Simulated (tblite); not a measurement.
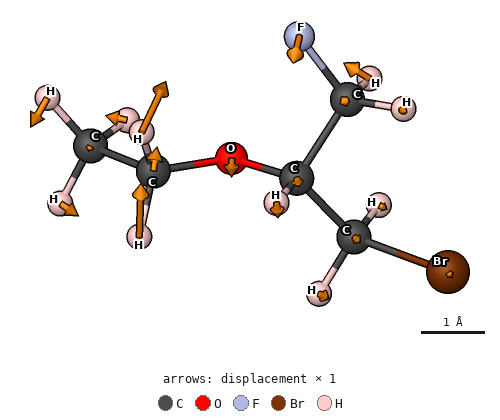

This is a relaxation of C₅H₁₀BrFO. The starting structure is drawn; orange arrows show the displacements, at their true length. The two geometries are superimposed by the best rigid fit.

A ball-and-stick model, seen from a free direction.

All numbers below come from GFN2-xTB geometry optimisation, gas phase (tblite 0.8.0). 

Question: Which element moves most?

Answer: Hydrogen: up to 1.13 Å, against 0.68 Å for fluorine.

Question: What did the optimiser do to the structure, and how much energy did it gain?

Answer: The largest move after the best rigid fit is that of an H atom, 1.13 Å. Largest moves by element: H 1.13 Å, F 0.68 Å, C 0.42 Å, O 0.33 Å, Br 0.13 Å. Among the contacts that change: C–O 1.375 → 1.421 Å, C–H 1.127 → 1.089 Å, C–C 1.511 → 1.535 Å, C–F 1.384 → 1.371 Å. Bond angles that change, for instance: O–C–C 106.7° → 112.8°, C–C–C 104.7° → 110.8°, H–C–H 114.9° → 109.3°. Among other motions, groups turn about C–C by about 55°, C–O by about 45°. Over 113 geometry steps the energy falls by 42.4 kJ/mol. Cost: 1.4 s on 1 thread of Arm Neoverse N1, with other jobs on the host.
